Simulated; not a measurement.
A series of calculations on CH$_{7}$BO$_{2}$

**1. Relaxation**

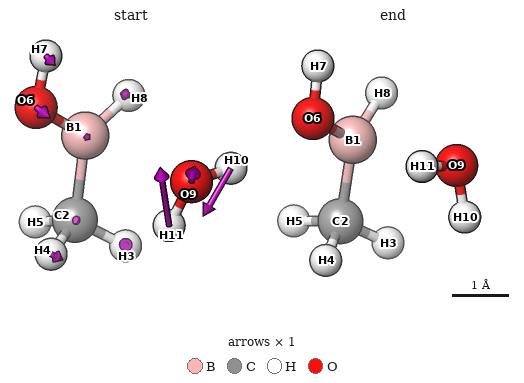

The structure of CH7BO2 before (left) and after (right) a relaxation, at one scale. The purple arrows give the displacements, at their true length.

Style: ball-and-stick. Shown at a tilt.

The run was meant to prepare an end point of a later path (reaction) calculation, from a guessed geometry; whether the relaxed structure still is that end point isn't judged here.

The calculation used an electronic-structure code, RKS PBE0-D4/6-31G*. (no spin polarisation; force threshold 0.03 eV/Å; at most 50 steps)

What changed between the two?

Answer. The energy falls by 10.3 kJ/mol in 19 accepted moves (26 points after the start). Largest force component: 0.75 eV/Å at the start, 0.015 eV/Å at the end. The line search rejected the trial steps at points 4, 8, 13, 18, 20, 23, 25 of the run, counted from 0. H11 moves most after the best rigid fit: 1.34 Å. By element the largest moves are H 1.34 Å, O 0.47 Å, C 0.15 Å, B 0.13 Å. Among the contacts that change: B1–O9 2.608 → 2.291 Å, B1–O6 1.358 → 1.381 Å, O9–H11 0.983 → 0.968 Å, B1–C2 1.591 → 1.577 Å. The run took 75 s on 1 thread of Arm Neoverse V2, on a shared host, peak memory 0.17 GiB.

**2. Relaxation**

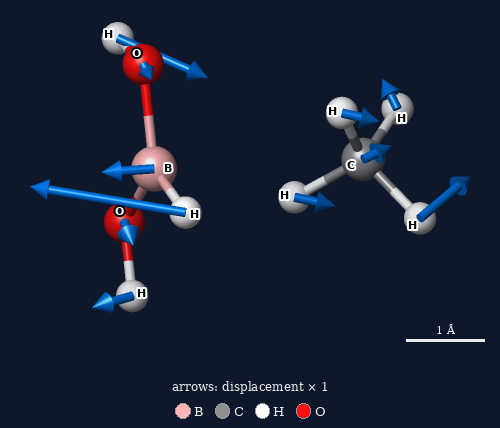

This is a relaxation of CH$_{7}$BO$_{2}$. The starting structure is drawn; blue arrows show the displacements, at their true length. The two geometries are superimposed by the best rigid fit.

The picture is a ball-and-stick view, seen face on.

The run was meant to prepare an end point of a later path (reaction) calculation, from a guessed geometry; whether the relaxed structure still is that end point isn't judged here.

All numbers below come from an electronic-structure code, RKS PBE0-D4/6-31G*. Settings: no spin polarisation; force threshold 0.03 eV/Å; at most 50 steps.

### Atoms of which element are displaced furthest, and by how much?

Hydrogen: up to 2.04 Å, against 0.69 Å for boron.

### What happened in the run?

Over 35 accepted moves (44 points after the start) the energy falls by 4.70 kcal/mol. Largest force component: 0.68 eV/Å at the start, 0.015 eV/Å at the end. The line search rejected the trial steps at points 2, 7, 10, 19, 23, 36, 37, 42 and more of the run, counted from 0. The forces were under the threshold at step 9 (counted from 0), but the run went on from there. The atom that moves furthest after the best rigid fit is an H atom (2.04 Å). By element the largest moves are H 2.04 Å, B 0.69 Å, O 0.46 Å, C 0.45 Å. Near-neighbour distances that change, for instance: B–O 1.389 → 1.368 Å.

Limits of the set-up: the start holds two separate molecules, 2.2 Å apart at their closest, whose relative position is a soft coordinate.

**3. Path**

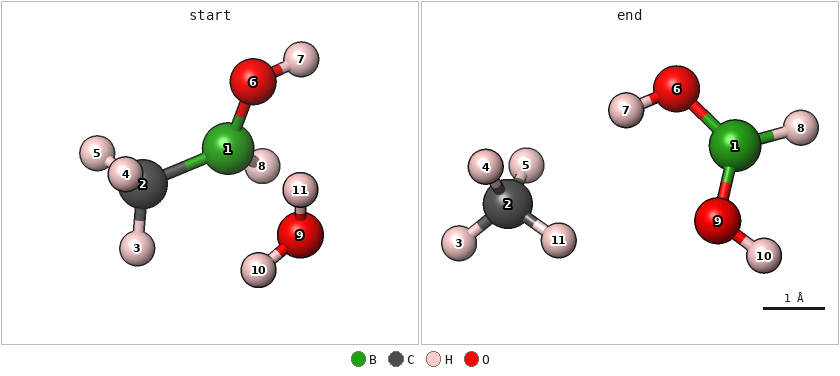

The two relaxed end points of a path for CH$_{7}$BO$_{2}$, made up at the start of CH5BO and H2O. The picture is a ball-and-stick view, seen at a tilt.

Method: RKS PBE0-D4/6-31G* in the program.

Run with 5 movable images; climbing image; force threshold 0.05 eV/Å; iteration limit 60.

Start:
```xyz
11

B     0.1475   -0.0100    0.2618
C    -0.1153    0.2742    1.7901
H    -1.1607    0.1198    2.0812
H     0.5344   -0.3078    2.4557
H     0.1029    1.3330    1.9900
O     1.4296   -0.3754   -0.0988
H     1.5229   -0.3760   -1.0583
H    -0.6207    0.3533   -0.5926
O    -0.5836   -2.1813    0.2913
H    -0.8988   -2.2674    1.2009
H     0.3625   -2.3808    0.3454
```

End:
```xyz
11

B     0.0274   -0.9280   -1.1046
C     0.1084    0.0983    2.6612
H    -0.3749    0.2736    3.6254
H     1.1823   -0.0328    2.8252
H    -0.0657    0.9616    2.0131
O     0.9153   -0.0180   -0.6374
H     1.0940   -0.1633    0.3029
H    -0.2991   -0.8631   -2.2577
O    -0.4666   -1.8818   -0.2577
H    -1.0890   -2.4656   -0.7043
H    -0.3117   -0.7993    2.2007
```

### What barrier does the band find between them, and by what path?

Forward barrier 11.2 kcal/mol, backward barrier 45.5 kcal/mol, with image 2 at the top; the reaction energy is −34.2 kcal/mol. Breaking: B1–C2 (1.58 → 1.59 at the top → 3.90 Å), O9–H11 (0.97 → 0.97 at the top → 2.69 Å). Forming: B1–O9 (2.29 → 1.93 at the top → 1.37 Å), C2–H11 (3.06 → 2.53 at the top → 1.09 Å). The band converged in 27 iterations, with a climbing image at the top. At the top, the vibrational analysis gives one imaginary mode (581i cm⁻¹), as a transition state must have.

Energies of the converged images:

```csv
image,path (Å),E (kcal/mol)
0,0.00,0.0
1,1.30,0.8
2,2.60,11.2
3,4.05,5.0
4,5.50,-33.2
5,6.96,-34.0
6,8.41,-34.2
```

The geometry at the top of the path:

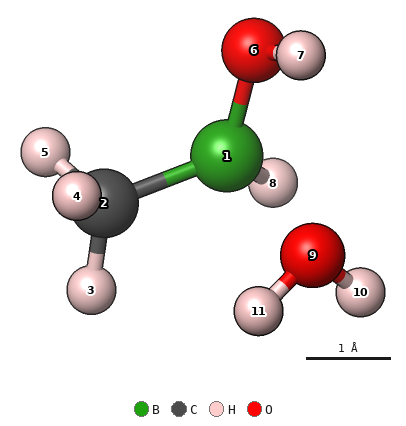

Limits of the set-up: the start holds two separate molecules, 2.3 Å apart at their closest, whose relative position is a soft coordinate.

Cost: 5.6 min on 1 thread of Arm Neoverse V2, with other jobs on the host, peak memory 0.17 GiB.
